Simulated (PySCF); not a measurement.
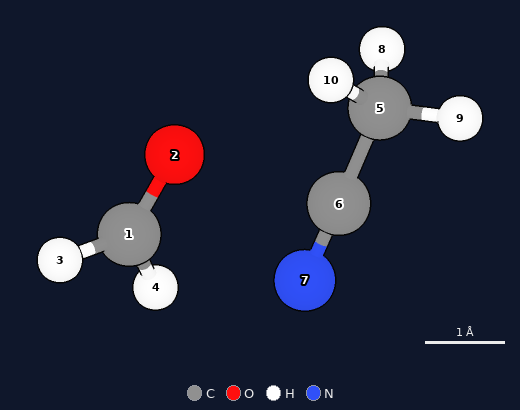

The structure as given in the input (ball-and-stick view, seen at a tilt; atoms are numbered from 1 in the order of the input). Bond lengths as drawn: C–C 1.42 Å, C–H 1.08 to 1.12 Å, C–N 1.14 Å and C–O 1.19 Å.

Geometry relaxation of C3H5NO

System: C3H5NO.
Method: PBE0-D3(BJ)/def2-SVPD geometry optimisation, gas phase (PySCF 2.14.0).

What the program printed
```
step   0  E = -246.80076943  max force = 0.041554
step   1  E = -246.80354239  max force = 0.005822
step   2  E = -246.80329070  max force = 0.010344
step   3  E = -246.80357918  max force = 0.002945
step   4  E = -246.80363977  max force = 0.001683
step   5  E = -246.80365296  max force = 0.001281
step   6  E = -246.80367160  max force = 0.000388
step   7  E = -246.80368328  max force = 0.000183
optimisation converged
```

Trajectory as extended XYZ (Å, eV, eV/Å), 8 frames, from step=0 to step=7
```
10
Properties=species:S:1:pos:R:3:forces:R:3 step=0 energy=-6715.79101
C    -0.0248   -0.2358   -0.1418   -0.5312   1.1828  -1.0583
O     0.1996    0.2812    0.9100    0.2826   0.0631   0.8664
H    -0.0507   -1.3037   -0.3120    0.1416  -1.1682   0.1447
H    -0.2732    0.3888   -1.0362    0.0998  -0.0691   0.0274
C     0.1039    3.5843    0.9421    0.4999   0.1731   0.8647
C    -0.2612    3.2465   -0.3917    0.4160   0.2545   1.1588
N    -0.5369    2.9465   -1.4561   -0.5902  -0.5916  -2.1368
H    -0.6816    4.1684    1.4094   -0.3921   0.2220   0.2400
H     1.0174    4.1913    0.9620    0.0874  -0.0109  -0.0824
H     0.2715    2.6711    1.5265   -0.0139  -0.0558  -0.0245
10
Properties=species:S:1:pos:R:3:forces:R:3 step=1 energy=-6715.86646
C    -0.1027   -0.1951   -0.3124    0.2052  -0.2994   0.2339
O     0.1417    0.2996    0.7566   -0.0575   0.0434  -0.0481
H    -0.0941   -1.3070   -0.4379   -0.0623   0.1207  -0.0460
H    -0.3199    0.4189   -1.2074   -0.0805   0.1253  -0.1147
C     0.1623    3.5790    1.1115   -0.0320   0.0270   0.0325
C    -0.1945    3.1975   -0.2407    0.0002  -0.0099  -0.0163
N    -0.4750    2.8807   -1.3165   -0.0222   0.0119  -0.0777
H    -0.6457    4.1680    1.5653   -0.0101  -0.0033   0.0014
H     1.0776    4.1835    1.1036    0.0431   0.0103   0.0064
H     0.3267    2.6687    1.7005    0.0162  -0.0260   0.0287
10
Properties=species:S:1:pos:R:3:forces:R:3 step=2 energy=-6715.85961
C    -0.0721   -0.2044   -0.3054   -0.5319   0.1764   0.0078
O     0.1350    0.3008    0.7661    0.1801  -0.1812  -0.0054
H    -0.1072   -1.3099   -0.4516    0.1953   0.0058   0.0949
H    -0.3267    0.4218   -1.1895    0.1611  -0.0057  -0.0806
C     0.1610    3.5770    1.1077   -0.0036   0.0096   0.0064
C    -0.1958    3.2052   -0.2495    0.0057  -0.0103   0.0015
N    -0.4769    2.8996   -1.3289   -0.0051   0.0162  -0.0129
H    -0.6470    4.1643    1.5641   -0.0019  -0.0047  -0.0024
H     1.0787    4.1803    1.1049    0.0017  -0.0059  -0.0004
H     0.3253    2.6636    1.6943   -0.0014  -0.0001  -0.0090
10
Properties=species:S:1:pos:R:3:forces:R:3 step=3 energy=-6715.86746
C    -0.0886   -0.2020   -0.3064   -0.1514   0.0859   0.0007
O     0.1387    0.3040    0.7607    0.0541  -0.1352  -0.0029
H    -0.1007   -1.3090   -0.4479    0.0666   0.0279   0.0786
H    -0.3226    0.4198   -1.1982    0.0353   0.0134  -0.0549
C     0.1617    3.5779    1.1100   -0.0098   0.0103   0.0067
C    -0.1952    3.2005   -0.2453    0.0033  -0.0113  -0.0076
N    -0.4763    2.8897   -1.3233   -0.0059   0.0215  -0.0169
H    -0.6466    4.1663    1.5646   -0.0034  -0.0049  -0.0023
H     1.0785    4.1821    1.1044    0.0082  -0.0049   0.0011
H     0.3265    2.6666    1.6991    0.0029  -0.0026  -0.0025
10
Properties=species:S:1:pos:R:3:forces:R:3 step=4 energy=-6715.86911
C    -0.0915   -0.2004   -0.3071   -0.0865   0.0100   0.0073
O     0.1406    0.2955    0.7632    0.0325  -0.0182   0.0054
H    -0.0988   -1.3071   -0.4433    0.0283   0.0037  -0.0021
H    -0.3225    0.4231   -1.2003    0.0295  -0.0007   0.0085
C     0.1614    3.5775    1.1093   -0.0041   0.0050  -0.0014
C    -0.1954    3.2017   -0.2470    0.0037  -0.0080  -0.0050
N    -0.4768    2.8937   -1.3258   -0.0012   0.0211  -0.0010
H    -0.6470    4.1655    1.5641   -0.0018  -0.0048  -0.0029
H     1.0788    4.1814    1.1046   -0.0002  -0.0077  -0.0003
H     0.3263    2.6657    1.6981   -0.0002  -0.0003  -0.0086
10
Properties=species:S:1:pos:R:3:forces:R:3 step=5 energy=-6715.86947
C    -0.0978   -0.2016   -0.3026    0.0659   0.0476  -0.0570
O     0.1445    0.2912    0.7668   -0.0174  -0.0234   0.0288
H    -0.0972   -1.3070   -0.4462   -0.0223  -0.0148   0.0175
H    -0.3199    0.4259   -1.1958   -0.0236  -0.0115   0.0270
C     0.1608    3.5764    1.1075   -0.0006   0.0012  -0.0056
C    -0.1956    3.2048   -0.2503    0.0033  -0.0019  -0.0017
N    -0.4772    2.9021   -1.3305    0.0010   0.0139   0.0028
H    -0.6477    4.1635    1.5632   -0.0002  -0.0037  -0.0019
H     1.0788    4.1794    1.1047   -0.0037  -0.0061  -0.0001
H     0.3252    2.6631    1.6941   -0.0024  -0.0013  -0.0097
10
Properties=species:S:1:pos:R:3:forces:R:3 step=6 energy=-6715.86998
C    -0.0951   -0.2011   -0.3013    0.0200  -0.0065  -0.0034
O     0.1456    0.2843    0.7719   -0.0023   0.0089   0.0131
H    -0.0984   -1.3064   -0.4466   -0.0091  -0.0050  -0.0091
H    -0.3205    0.4298   -1.1905   -0.0068   0.0037   0.0120
C     0.1602    3.5751    1.1052   -0.0009   0.0007  -0.0027
C    -0.1955    3.2085   -0.2538    0.0016   0.0042  -0.0014
N    -0.4771    2.9107   -1.3353   -0.0004   0.0042  -0.0051
H    -0.6483    4.1612    1.5623   -0.0003  -0.0024  -0.0002
H     1.0787    4.1771    1.1049    0.0003  -0.0017   0.0010
H     0.3236    2.6597    1.6885   -0.0020  -0.0062  -0.0041
10
Properties=species:S:1:pos:R:3:forces:R:3 step=7 energy=-6715.87030
C    -0.0932   -0.2009   -0.2972   -0.0082  -0.0058   0.0079
O     0.1481    0.2773    0.7793    0.0048   0.0082   0.0020
H    -0.0999   -1.3054   -0.4495    0.0010  -0.0012  -0.0089
H    -0.3207    0.4358   -1.1814    0.0029   0.0026   0.0069
C     0.1592    3.5725    1.1016    0.0016  -0.0035  -0.0007
C    -0.1953    3.2135   -0.2597    0.0003   0.0094  -0.0016
N    -0.4765    2.9223   -1.3432    0.0011  -0.0025  -0.0023
H    -0.6492    4.1569    1.5608    0.0000  -0.0019  -0.0002
H     1.0785    4.1733    1.1057   -0.0013  -0.0015   0.0007
H     0.3209    2.6536    1.6800   -0.0023  -0.0039  -0.0038
```

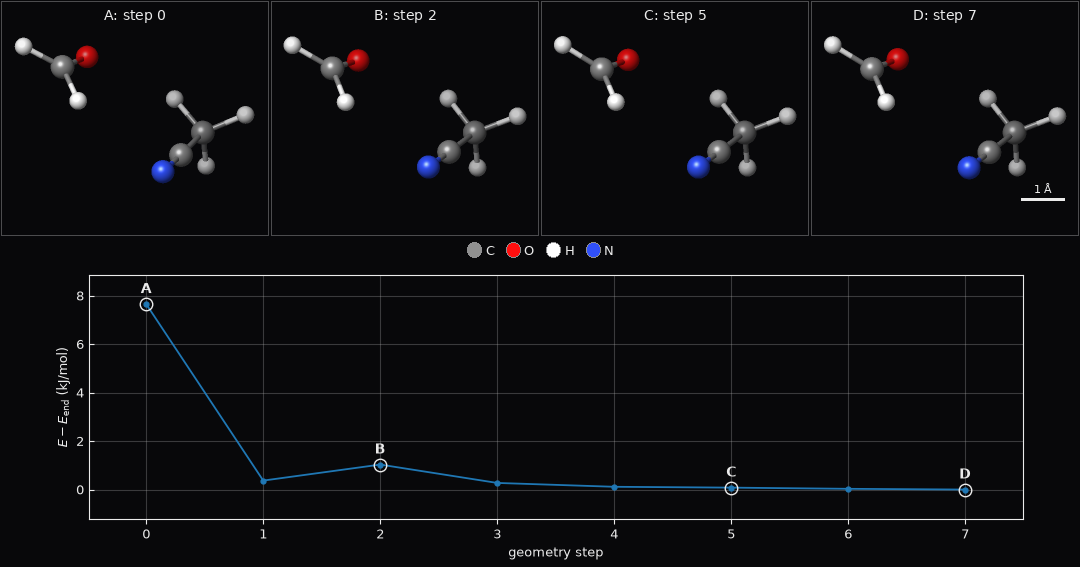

Frames of the relaxation (ball-and-stick view, seen at a tilt) above the curves, on which the letters mark them (steps are counted from 0).

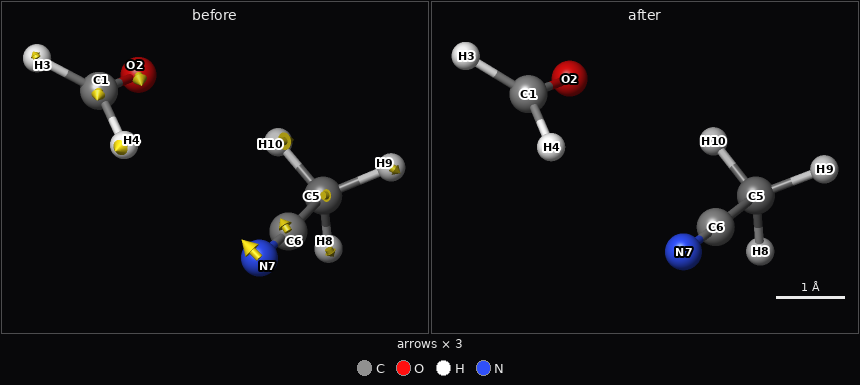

Before (left) and after (right) the relaxation, at one scale (ball-and-stick view, seen at a tilt). The yellow arrows give the displacements, magnified 3 times. The largest move after the best rigid fit is that of N7, 0.13 Å. Largest moves by element: N 0.13 Å, H 0.11 Å, C 0.08 Å, O 0.08 Å. Distances before and after: C1–H3 1.082 → 1.115 Å, C5–C6 1.424 → 1.452 Å, C6–N7 1.140 → 1.157 Å, C5–H8 1.085 → 1.098 Å. Among the angles that change: O2–C1–H3 124.8° → 121.2°, H3–C1–H4 114.8° → 117.2°. The energy falls by 7.65 kJ/mol in 7 geometry steps. The largest force component goes from 2.1 to 0.0094 eV/Å. (Atoms are counted from 1 in the order of the input.)

This output came from the following input.

Input
```
{"job": {"xc": "PBE0", "basis": "def2-SVPD", "d3": "d3bj", "grid": 2, "kind": "geom", "shake": 0.01}, "charge": 0, "multiplicity": 1, "parts": [{"atoms": "0-3", "charge": 0, "multiplicity": 1}, {"atoms": "4-9", "charge": 0, "multiplicity": 1}]}
C     -0.024792    -0.235757    -0.141789
O      0.199622     0.281227     0.910007
H     -0.050691    -1.303699    -0.311972
H     -0.273243     0.388842    -1.036253
C      0.103917     3.584275     0.942116
C     -0.261216     3.246539    -0.391729
N     -0.536864     2.946507    -1.456058
H     -0.681592     4.168403     1.409404
H      1.017371     4.191261     0.962046
H      0.271463     2.671083     1.526513
```

The first line tells a small driver script what to run in PySCF; the rest is the geometry in Å.

Command:
```bash
OMP_NUM_THREADS=1 python <driver script> task.json out
```

Results in brief

```json
{"quantity": "outcome", "value": "converged"}
{"quantity": "total energy", "value": "−246.803683 hartree"}
{"quantity": "dipole moment", "value": "1.67 D"}
{"quantity": "point group", "value": "Cs"}
{"quantity": "hardware", "value": "1 CPU thread, shared host"}
{"quantity": "wall time", "value": "92 s"}
{"quantity": "peak memory", "value": "0.67 GiB"}
```

Hardware used: one thread of Arm Neoverse N1. The machine was shared with other jobs.
